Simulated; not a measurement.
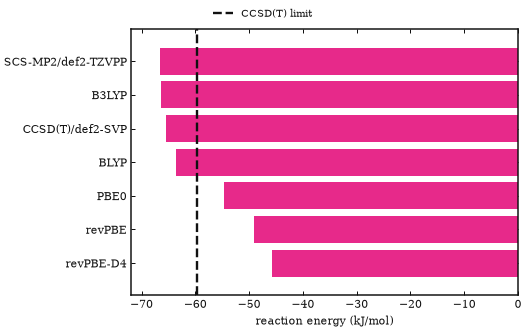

Electronic reaction energy of SiH₂SF₂ (F[SiH](F)S) + H₂O (O) → SiH₂OF₂ (O[SiH](F)F) + H₂S (S) (SMILES in brackets) at several levels (functionals in def2-TZVPP unless a basis is named), isolated molecules at PBE0-D4 triple-zeta geometries, minima by their frequencies, no zero-point or thermal terms. The line is frozen-core CCSD(T) at the basis limit (MP2 extrapolated from triple and quadruple zeta, plus CCSD(T) less MP2 in a smaller set). No dispersion term is added to B3LYP, BLYP, PBE0 and revPBE. The distance of SCS-MP2/def2-TZVPP and CCSD(T)/def2-SVP to the limit includes basis error. The limit lies 4.9 kJ/mol from CCSD(T)/def2-TZVPP, so the line itself is uncertain by a part of that.

> What do zero-point energy and temperature add?

Zero-point change −4.3 kJ/mol; at 298.15 K and 1 bar the CCSD(T) limit plus thermal terms gives an enthalpy of reaction of −65.3 and a free energy of −65.3 kJ/mol (harmonic PBE0-D4 modes, ideal gas).

> Give the values.

| level | kJ/mol | less CCSD(T) limit |
| --- | --- | --- |
| SCS-MP2/def2-TZVPP | −66.6 | −6.9 |
| B3LYP | −66.4 | −6.7 |
| CCSD(T)/def2-SVP | −65.5 | −5.8 |
| BLYP | −63.7 | −4.0 |
| PBE0 | −54.8 | 4.9 |
| revPBE | −49.1 | 10.6 |
| revPBE-D4 | −45.7 | 14.0 |
| CCSD(T) limit | −59.7 | 0.0 |
